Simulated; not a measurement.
Run report: GeH4SCl2, molecular dynamics (part 1 of 3)

GeH4SCl2, computed with RKS PBE-D4/def2-SVP.

It belongs to a series of runs on one base structure; here: dynamics from the highest image of the converged band. Figures and captions count atoms from 1; the log counts them from 0 in places.

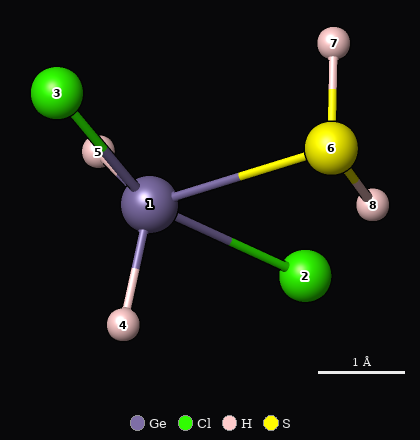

Figure 1. The starting structure (ball-and-stick view, seen at a tilt; atoms are numbered from 1 in the order of the input). Sticks mark near contacts.

Input:
```yaml
crystal:
  periodic: [false, false, false]
  atoms:
    - { symbol: Ge, position_ang: [0.206322, 0.173863, 0.002395] }
    - { symbol: Cl, position_ang: [-0.808291, 0.334773, 2.289767] }
    - { symbol: Cl, position_ang: [1.762348, 0.190545, -1.61647] }
    - { symbol: H, position_ang: [-0.94303, 0.973464, -0.636594] }
    - { symbol: H, position_ang: [0.204197, -1.349974, 0.237162] }
    - { symbol: S, position_ang: [1.606181, 1.929959, 1.180547] }
    - { symbol: H, position_ang: [2.523953, 1.014049, 1.602495] }
    - { symbol: H, position_ang: [0.638117, 1.545724, 2.193195] }
basis:
  gaussian: { orbitals: def2-SVP }
hamiltonian:
  xc: pbe
  dispersion: d4
md:
  timestep: 0.5
  n_steps: 200
  ensemble: nve
  temperature: 100.0
  initial_velocities: maxwell_boltzmann
  seed: 9979
```

Hardware: 2 threads of Arm Neoverse V1, 24 GiB of memory available, shared host.

Command:
```bash
dft run input.yaml --threads 2 --pin off --max-ram 3072MiB --backend cpu --events-out ev --progress --plain --runs-dir out
```

Log:
```
Engine: dft, aarch64-unknown-linux-gnu
Functional definition: PBE
  parameter kappa = 0.804
  parameter beta = 0.06672455060314922
  exchange = pbe_x(kappa = kappa, mu = beta*pi^2/3)
  correlation = pbe_c(beta = beta)
1178 factors; their error is unknown
mean field evaluation 1: about -92421.6328 eV, gradient 2.8e1 eV
mean field evaluation 2: about -92418.6709 eV, gradient 4.5e1 eV
mean field evaluation 4: about -92423.1102 eV, gradient 2.4e0 eV
mean field evaluation 8: about -92423.0468 eV, gradient 6.1e-2 eV
mean field evaluation 16: about -92423.0468 eV, gradient 2.7e-5 eV
mean field -92423.04683180 eV, -3396.4843244774 hartree, gradient 2.7e-5 eV, S^2 0.000000; 0 other end points of the search recorded, 0 dependent functions left out
the calculation of the forces begins
reference -92423.04686273 eV, -3396.4843256140 hartree; 43, 43 occupied and 63, 63 virtual orbitals, 1178 factors
md step     0: t =     0.00 fs  T =   100.0 K  F+E_penalty+E_count = -92423.29411143 eV  E_kin = 0.077556 eV  conserved = -92423.21655543 eV  (26 SCF iters)
these checks for a lower state are left out or cut short: starts, cluster_reference, orbital_swaps, neighbouring_geometries, increment
1178 factors; their error is unknown
mean field -92423.04634242 eV, -3396.4843064930 hartree, gradient 3.9e-5 eV, S^2 0.000000; 0 other end points of the search recorded, 0 dependent functions left out
the calculation of the forces begins
reference -92423.04637335 eV, -3396.4843076296 hartree; 43, 43 occupied and 63, 63 virtual orbitals, 1178 factors
md step     1: t =     0.50 fs  T =    99.5 K  F+E_penalty+E_count = -92423.29371201 eV  E_kin = 0.077158 eV  conserved = -92423.21655401 eV  (26 SCF iters)
[... from here on the SCF iterations and repeated set-up lines of each step are left out, up to the last step ...]
md step     2: t =     1.00 fs  T =    98.1 K  F+E_penalty+E_count = -92423.29260122 eV  E_kin = 0.076051 eV  conserved = -92423.21654992 eV  (26 SCF iters)
md step     3: t =     1.50 fs  T =    95.8 K  F+E_penalty+E_count = -92423.29084414 eV  E_kin = 0.074300 eV  conserved = -92423.21654375 eV  (26 SCF iters)
md step     4: t =     2.00 fs  T =    92.8 K  F+E_penalty+E_count = -92423.28853859 eV  E_kin = 0.072002 eV  conserved = -92423.21653621 eV  (22 SCF iters)
md step     5: t =     2.50 fs  T =    89.3 K  F+E_penalty+E_count = -92423.28580436 eV  E_kin = 0.069276 eV  conserved = -92423.21652796 eV  (23 SCF iters)
md step     6: t =     3.00 fs  T =    85.4 K  F+E_penalty+E_count = -92423.28277153 eV  E_kin = 0.066252 eV  conserved = -92423.21651990 eV  (22 SCF iters)
md step     7: t =     3.50 fs  T =    81.3 K  F+E_penalty+E_count = -92423.27956853 eV  E_kin = 0.063056 eV  conserved = -92423.21651252 eV  (22 SCF iters)
md step     8: t =     4.00 fs  T =    77.1 K  F+E_penalty+E_count = -92423.27631344 eV  E_kin = 0.059807 eV  conserved = -92423.21650615 eV  (22 SCF iters)
md step     9: t =     4.50 fs  T =    73.0 K  F+E_penalty+E_count = -92423.27310817 eV  E_kin = 0.056607 eV  conserved = -92423.21650094 eV  (22 SCF iters)
md step    10: t =     5.00 fs  T =    69.0 K  F+E_penalty+E_count = -92423.27003651 eV  E_kin = 0.053540 eV  conserved = -92423.21649677 eV  (22 SCF iters)
md step    11: t =     5.50 fs  T =    65.3 K  F+E_penalty+E_count = -92423.26716542 eV  E_kin = 0.050672 eV  conserved = -92423.21649330 eV  (22 SCF iters)
md step    12: t =     6.00 fs  T =    62.0 K  F+E_penalty+E_count = -92423.26454939 eV  E_kin = 0.048059 eV  conserved = -92423.21649046 eV  (22 SCF iters)
md step    13: t =     6.50 fs  T =    59.0 K  F+E_penalty+E_count = -92423.26223436 eV  E_kin = 0.045747 eV  conserved = -92423.21648783 eV  (23 SCF iters)
md step    14: t =     7.00 fs  T =    56.4 K  F+E_penalty+E_count = -92423.26026253 eV  E_kin = 0.043777 eV  conserved = -92423.21648544 eV  (23 SCF iters)
md step    15: t =     7.50 fs  T =    54.4 K  F+E_penalty+E_count = -92423.25867372 eV  E_kin = 0.042191 eV  conserved = -92423.21648314 eV  (20 SCF iters)
md step    16: t =     8.00 fs  T =    52.9 K  F+E_penalty+E_count = -92423.25750529 eV  E_kin = 0.041024 eV  conserved = -92423.21648127 eV  (20 SCF iters)
md step    17: t =     8.50 fs  T =    52.0 K  F+E_penalty+E_count = -92423.25678794 eV  E_kin = 0.040308 eV  conserved = -92423.21648015 eV  (20 SCF iters)
md step    18: t =     9.00 fs  T =    51.7 K  F+E_penalty+E_count = -92423.25654021 eV  E_kin = 0.040060 eV  conserved = -92423.21648019 eV  (20 SCF iters)
md step    19: t =     9.50 fs  T =    51.9 K  F+E_penalty+E_count = -92423.25676218 eV  E_kin = 0.040280 eV  conserved = -92423.21648170 eV  (20 SCF iters)
md step    20: t =    10.00 fs  T =    52.8 K  F+E_penalty+E_count = -92423.25743067 eV  E_kin = 0.040946 eV  conserved = -92423.21648477 eV  (22 SCF iters)
md step    21: t =    10.50 fs  T =    54.2 K  F+E_penalty+E_count = -92423.25849715 eV  E_kin = 0.042008 eV  conserved = -92423.21648918 eV  (22 SCF iters)
md step    22: t =    11.00 fs  T =    56.0 K  F+E_penalty+E_count = -92423.25988999 eV  E_kin = 0.043395 eV  conserved = -92423.21649484 eV  (22 SCF iters)
md step    23: t =    11.50 fs  T =    58.0 K  F+E_penalty+E_count = -92423.26151942 eV  E_kin = 0.045018 eV  conserved = -92423.21650114 eV  (25 SCF iters)
md step    24: t =    12.00 fs  T =    60.3 K  F+E_penalty+E_count = -92423.26328598 eV  E_kin = 0.046779 eV  conserved = -92423.21650746 eV  (22 SCF iters)
md step    25: t =    12.50 fs  T =    62.6 K  F+E_penalty+E_count = -92423.26508976 eV  E_kin = 0.048576 eV  conserved = -92423.21651330 eV  (22 SCF iters)
md step    26: t =    13.00 fs  T =    64.9 K  F+E_penalty+E_count = -92423.26683857 eV  E_kin = 0.050320 eV  conserved = -92423.21651827 eV  (22 SCF iters)
md step    27: t =    13.50 fs  T =    67.0 K  F+E_penalty+E_count = -92423.26845382 eV  E_kin = 0.051932 eV  conserved = -92423.21652207 eV  (21 SCF iters)
md step    28: t =    14.00 fs  T =    68.8 K  F+E_penalty+E_count = -92423.26987390 eV  E_kin = 0.053349 eV  conserved = -92423.21652494 eV  (23 SCF iters)
md step    29: t =    14.50 fs  T =    70.3 K  F+E_penalty+E_count = -92423.27105325 eV  E_kin = 0.054526 eV  conserved = -92423.21652698 eV  (23 SCF iters)
md step    30: t =    15.00 fs  T =    71.5 K  F+E_penalty+E_count = -92423.27196008 eV  E_kin = 0.055432 eV  conserved = -92423.21652842 eV  (23 SCF iters)
md step    31: t =    15.50 fs  T =    72.3 K  F+E_penalty+E_count = -92423.27257240 eV  E_kin = 0.056043 eV  conserved = -92423.21652947 eV  (22 SCF iters)
md step    32: t =    16.00 fs  T =    72.6 K  F+E_penalty+E_count = -92423.27287431 eV  E_kin = 0.056344 eV  conserved = -92423.21653029 eV  (22 SCF iters)
md step    33: t =    16.50 fs  T =    72.6 K  F+E_penalty+E_count = -92423.27285338 eV  E_kin = 0.056322 eV  conserved = -92423.21653092 eV  (22 SCF iters)
md step    34: t =    17.00 fs  T =    72.2 K  F+E_penalty+E_count = -92423.27250022 eV  E_kin = 0.055969 eV  conserved = -92423.21653124 eV  (22 SCF iters)
md step    35: t =    17.50 fs  T =    71.3 K  F+E_penalty+E_count = -92423.27181041 eV  E_kin = 0.055279 eV  conserved = -92423.21653099 eV  (25 SCF iters)
md step    36: t =    18.00 fs  T =    70.0 K  F+E_penalty+E_count = -92423.27078849 eV  E_kin = 0.054259 eV  conserved = -92423.21652985 eV  (25 SCF iters)
md step    37: t =    18.50 fs  T =    68.2 K  F+E_penalty+E_count = -92423.26945319 eV  E_kin = 0.052926 eV  conserved = -92423.21652750 eV  (25 SCF iters)
md step    38: t =    19.00 fs  T =    66.2 K  F+E_penalty+E_count = -92423.26784261 eV  E_kin = 0.051319 eV  conserved = -92423.21652369 eV  (25 SCF iters)
md step    39: t =    19.50 fs  T =    63.8 K  F+E_penalty+E_count = -92423.26601785 eV  E_kin = 0.049499 eV  conserved = -92423.21651839 eV  (25 SCF iters)
md step    40: t =    20.00 fs  T =    61.3 K  F+E_penalty+E_count = -92423.26406362 eV  E_kin = 0.047552 eV  conserved = -92423.21651180 eV  (25 SCF iters)
md step    41: t =    20.50 fs  T =    58.8 K  F+E_penalty+E_count = -92423.26208497 eV  E_kin = 0.045581 eV  conserved = -92423.21650442 eV  (22 SCF iters)
md step    42: t =    21.00 fs  T =    56.4 K  F+E_penalty+E_count = -92423.26019975 eV  E_kin = 0.043703 eV  conserved = -92423.21649689 eV  (22 SCF iters)
md step    43: t =    21.50 fs  T =    54.2 K  F+E_penalty+E_count = -92423.25852785 eV  E_kin = 0.042038 eV  conserved = -92423.21649001 eV  (22 SCF iters)
md step    44: t =    22.00 fs  T =    52.5 K  F+E_penalty+E_count = -92423.25717839 eV  E_kin = 0.040694 eV  conserved = -92423.21648458 eV  (22 SCF iters)
md step    45: t =    22.50 fs  T =    51.3 K  F+E_penalty+E_count = -92423.25623754 eV  E_kin = 0.039756 eV  conserved = -92423.21648121 eV  (27 SCF iters)
md step    46: t =    23.00 fs  T =    50.6 K  F+E_penalty+E_count = -92423.25575888 eV  E_kin = 0.039279 eV  conserved = -92423.21648018 eV  (22 SCF iters)
md step    47: t =    23.50 fs  T =    50.6 K  F+E_penalty+E_count = -92423.25575862 eV  E_kin = 0.039277 eV  conserved = -92423.21648148 eV  (23 SCF iters)
md step    48: t =    24.00 fs  T =    51.2 K  F+E_penalty+E_count = -92423.25621597 eV  E_kin = 0.039731 eV  conserved = -92423.21648476 eV  (22 SCF iters)
md step    49: t =    24.50 fs  T =    52.3 K  F+E_penalty+E_count = -92423.25707881 eV  E_kin = 0.040589 eV  conserved = -92423.21648940 eV  (23 SCF iters)
md step    50: t =    25.00 fs  T =    53.9 K  F+E_penalty+E_count = -92423.25827299 eV  E_kin = 0.041778 eV  conserved = -92423.21649478 eV  (23 SCF iters)
md step    51: t =    25.50 fs  T =    55.7 K  F+E_penalty+E_count = -92423.25971302 eV  E_kin = 0.043213 eV  conserved = -92423.21650022 eV  (23 SCF iters)
md step    52: t =    26.00 fs  T =    57.8 K  F+E_penalty+E_count = -92423.26131245 eV  E_kin = 0.044807 eV  conserved = -92423.21650523 eV  (22 SCF iters)
md step    53: t =    26.50 fs  T =    59.9 K  F+E_penalty+E_count = -92423.26299169 eV  E_kin = 0.046482 eV  conserved = -92423.21650953 eV  (22 SCF iters)
md step    54: t =    27.00 fs  T =    62.1 K  F+E_penalty+E_count = -92423.26468259 eV  E_kin = 0.048169 eV  conserved = -92423.21651310 eV  (22 SCF iters)
md step    55: t =    27.50 fs  T =    64.2 K  F+E_penalty+E_count = -92423.26632932 eV  E_kin = 0.049813 eV  conserved = -92423.21651601 eV  (21 SCF iters)
md step    56: t =    28.00 fs  T =    66.2 K  F+E_penalty+E_count = -92423.26788663 eV  E_kin = 0.051368 eV  conserved = -92423.21651835 eV  (22 SCF iters)
md step    57: t =    28.50 fs  T =    68.1 K  F+E_penalty+E_count = -92423.26931691 eV  E_kin = 0.052796 eV  conserved = -92423.21652058 eV  (22 SCF iters)
md step    58: t =    29.00 fs  T =    69.7 K  F+E_penalty+E_count = -92423.27058568 eV  E_kin = 0.054063 eV  conserved = -92423.21652277 eV  (26 SCF iters)
md step    59: t =    29.50 fs  T =    71.1 K  F+E_penalty+E_count = -92423.27165934 eV  E_kin = 0.055134 eV  conserved = -92423.21652499 eV  (26 SCF iters)
md step    60: t =    30.00 fs  T =    72.2 K  F+E_penalty+E_count = -92423.27250408 eV  E_kin = 0.055977 eV  conserved = -92423.21652712 eV  (26 SCF iters)
md step    61: t =    30.50 fs  T =    72.9 K  F+E_penalty+E_count = -92423.27308732 eV  E_kin = 0.056558 eV  conserved = -92423.21652897 eV  (26 SCF iters)
md step    62: t =    31.00 fs  T =    73.3 K  F+E_penalty+E_count = -92423.27338105 eV  E_kin = 0.056851 eV  conserved = -92423.21653022 eV  (26 SCF iters)
md step    63: t =    31.50 fs  T =    73.3 K  F+E_penalty+E_count = -92423.27336677 eV  E_kin = 0.056836 eV  conserved = -92423.21653054 eV  (25 SCF iters)
md step    64: t =    32.00 fs  T =    72.9 K  F+E_penalty+E_count = -92423.27304074 eV  E_kin = 0.056511 eV  conserved = -92423.21652964 eV  (25 SCF iters)
md step    65: t =    32.50 fs  T =    72.1 K  F+E_penalty+E_count = -92423.27241841 eV  E_kin = 0.055891 eV  conserved = -92423.21652737 eV  (26 SCF iters)
md step    66: t =    33.00 fs  T =    70.9 K  F+E_penalty+E_count = -92423.27153696 eV  E_kin = 0.055013 eV  conserved = -92423.21652374 eV  (25 SCF iters)
md step    67: t =    33.50 fs  T =    69.5 K  F+E_penalty+E_count = -92423.27045508 eV  E_kin = 0.053936 eV  conserved = -92423.21651893 eV  (25 SCF iters)
md step    68: t =    34.00 fs  T =    68.0 K  F+E_penalty+E_count = -92423.26925012 eV  E_kin = 0.052737 eV  conserved = -92423.21651329 eV  (26 SCF iters)
md step    69: t =    34.50 fs  T =    66.4 K  F+E_penalty+E_count = -92423.26801282 eV  E_kin = 0.051506 eV  conserved = -92423.21650720 eV  (26 SCF iters)
md step    70: t =    35.00 fs  T =    64.9 K  F+E_penalty+E_count = -92423.26684100 eV  E_kin = 0.050340 eV  conserved = -92423.21650106 eV  (26 SCF iters)
md step    71: t =    35.50 fs  T =    63.6 K  F+E_penalty+E_count = -92423.26583313 eV  E_kin = 0.049338 eV  conserved = -92423.21649522 eV  (23 SCF iters)
md step    72: t =    36.00 fs  T =    62.7 K  F+E_penalty+E_count = -92423.26508297 eV  E_kin = 0.048593 eV  conserved = -92423.21648973 eV  (23 SCF iters)
md step    73: t =    36.50 fs  T =    62.1 K  F+E_penalty+E_count = -92423.26467663 eV  E_kin = 0.048192 eV  conserved = -92423.21648505 eV  (23 SCF iters)
md step    74: t =    37.00 fs  T =    62.2 K  F+E_penalty+E_count = -92423.26468939 eV  E_kin = 0.048208 eV  conserved = -92423.21648102 eV  (23 SCF iters)
md step    75: t =    37.50 fs  T =    62.8 K  F+E_penalty+E_count = -92423.26518544 eV  E_kin = 0.048708 eV  conserved = -92423.21647782 eV  (23 SCF iters)
md step    76: t =    38.00 fs  T =    64.1 K  F+E_penalty+E_count = -92423.26621597 eV  E_kin = 0.049740 eV  conserved = -92423.21647555 eV  (23 SCF iters)
md step    77: t =    38.50 fs  T =    66.2 K  F+E_penalty+E_count = -92423.26781720 eV  E_kin = 0.051343 eV  conserved = -92423.21647439 eV  (22 SCF iters)
md step    78: t =    39.00 fs  T =    69.0 K  F+E_penalty+E_count = -92423.27000717 eV  E_kin = 0.053533 eV  conserved = -92423.21647464 eV  (22 SCF iters)
md step    79: t =    39.50 fs  T =    72.6 K  F+E_penalty+E_count = -92423.27278175 eV  E_kin = 0.056305 eV  conserved = -92423.21647654 eV  (22 SCF iters)
md step    80: t =    40.00 fs  T =    76.9 K  F+E_penalty+E_count = -92423.27611106 eV  E_kin = 0.059631 eV  conserved = -92423.21648010 eV  (22 SCF iters)
md step    81: t =    40.50 fs  T =    81.8 K  F+E_penalty+E_count = -92423.27993776 eV  E_kin = 0.063452 eV  conserved = -92423.21648544 eV  (22 SCF iters)
md step    82: t =    41.00 fs  T =    87.3 K  F+E_penalty+E_count = -92423.28417680 eV  E_kin = 0.067685 eV  conserved = -92423.21649229 eV  (21 SCF iters)
md step    83: t =    41.50 fs  T =    93.1 K  F+E_penalty+E_count = -92423.28871896 eV  E_kin = 0.072219 eV  conserved = -92423.21650043 eV  (22 SCF iters)
md step    84: t =    42.00 fs  T =    99.2 K  F+E_penalty+E_count = -92423.29343603 eV  E_kin = 0.076927 eV  conserved = -92423.21650912 eV  (23 SCF iters)
md step    85: t =    42.50 fs  T =   105.3 K  F+E_penalty+E_count = -92423.29818953 eV  E_kin = 0.081672 eV  conserved = -92423.21651789 eV  (23 SCF iters)
md step    86: t =    43.00 fs  T =   111.3 K  F+E_penalty+E_count = -92423.30283936 eV  E_kin = 0.086313 eV  conserved = -92423.21652613 eV  (26 SCF iters)
md step    87: t =    43.50 fs  T =   117.0 K  F+E_penalty+E_count = -92423.30725333 eV  E_kin = 0.090720 eV  conserved = -92423.21653322 eV  (26 SCF iters)
md step    88: t =    44.00 fs  T =   122.2 K  F+E_penalty+E_count = -92423.31131605 eV  E_kin = 0.094777 eV  conserved = -92423.21653894 eV  (26 SCF iters)
md step    89: t =    44.50 fs  T =   126.9 K  F+E_penalty+E_count = -92423.31493510 eV  E_kin = 0.098392 eV  conserved = -92423.21654292 eV  (26 SCF iters)
md step    90: t =    45.00 fs  T =   130.9 K  F+E_penalty+E_count = -92423.31804571 eV  E_kin = 0.101501 eV  conserved = -92423.21654510 eV  (26 SCF iters)
md step    91: t =    45.50 fs  T =   134.2 K  F+E_penalty+E_count = -92423.32061178 eV  E_kin = 0.104066 eV  conserved = -92423.21654559 eV  (26 SCF iters)
md step    92: t =    46.00 fs  T =   136.8 K  F+E_penalty+E_count = -92423.32262393 eV  E_kin = 0.106079 eV  conserved = -92423.21654471 eV  (26 SCF iters)
md step    93: t =    46.50 fs  T =   138.7 K  F+E_penalty+E_count = -92423.32409480 eV  E_kin = 0.107552 eV  conserved = -92423.21654285 eV  (25 SCF iters)
md step    94: t =    47.00 fs  T =   139.9 K  F+E_penalty+E_count = -92423.32505274 eV  E_kin = 0.108512 eV  conserved = -92423.21654045 eV  (25 SCF iters)
md step    95: t =    47.50 fs  T =   140.5 K  F+E_penalty+E_count = -92423.32553537 eV  E_kin = 0.108997 eV  conserved = -92423.21653791 eV  (26 SCF iters)
md step    96: t =    48.00 fs  T =   140.6 K  F+E_penalty+E_count = -92423.32558424 eV  E_kin = 0.109049 eV  conserved = -92423.21653524 eV  (26 SCF iters)
md step    97: t =    48.50 fs  T =   140.2 K  F+E_penalty+E_count = -92423.32524327 eV  E_kin = 0.108711 eV  conserved = -92423.21653233 eV  (26 SCF iters)
md step    98: t =    49.00 fs  T =   139.3 K  F+E_penalty+E_count = -92423.32455992 eV  E_kin = 0.108031 eV  conserved = -92423.21652853 eV  (26 SCF iters)
md step    99: t =    49.50 fs  T =   138.1 K  F+E_penalty+E_count = -92423.32359162 eV  E_kin = 0.107068 eV  conserved = -92423.21652409 eV  (26 SCF iters)
md step   100: t =    50.00 fs  T =   136.5 K  F+E_penalty+E_count = -92423.32241052 eV  E_kin = 0.105892 eV  conserved = -92423.21651836 eV  (26 SCF iters)
md step   101: t =    50.50 fs  T =   134.9 K  F+E_penalty+E_count = -92423.32111076 eV  E_kin = 0.104600 eV  conserved = -92423.21651102 eV  (26 SCF iters)
md step   102: t =    51.00 fs  T =   133.2 K  F+E_penalty+E_count = -92423.31981143 eV  E_kin = 0.103309 eV  conserved = -92423.21650223 eV  (23 SCF iters)
md step   103: t =    51.50 fs  T =   131.7 K  F+E_penalty+E_count = -92423.31865402 eV  E_kin = 0.102162 eV  conserved = -92423.21649249 eV  (23 SCF iters)
md step   104: t =    52.00 fs  T =   130.6 K  F+E_penalty+E_count = -92423.31779407 eV  E_kin = 0.101311 eV  conserved = -92423.21648272 eV  (23 SCF iters)
md step   105: t =    52.50 fs  T =   130.1 K  F+E_penalty+E_count = -92423.31738707 eV  E_kin = 0.100913 eV  conserved = -92423.21647406 eV  (23 SCF iters)
md step   106: t =    53.00 fs  T =   130.4 K  F+E_penalty+E_count = -92423.31757116 eV  E_kin = 0.101104 eV  conserved = -92423.21646754 eV  (22 SCF iters)
md step   107: t =    53.50 fs  T =   131.5 K  F+E_penalty+E_count = -92423.31845009 eV  E_kin = 0.101986 eV  conserved = -92423.21646412 eV  (22 SCF iters)
md step   108: t =    54.00 fs  T =   133.6 K  F+E_penalty+E_count = -92423.32007930 eV  E_kin = 0.103615 eV  conserved = -92423.21646410 eV  (22 SCF iters)
```

Run time: the PBE-D4/def2-SVP dynamics run behind this (8 atoms in its input) took 6.1 min (wall time) on 2 threads of Arm Neoverse V1. The machine was shared with other jobs. The program was a development build.
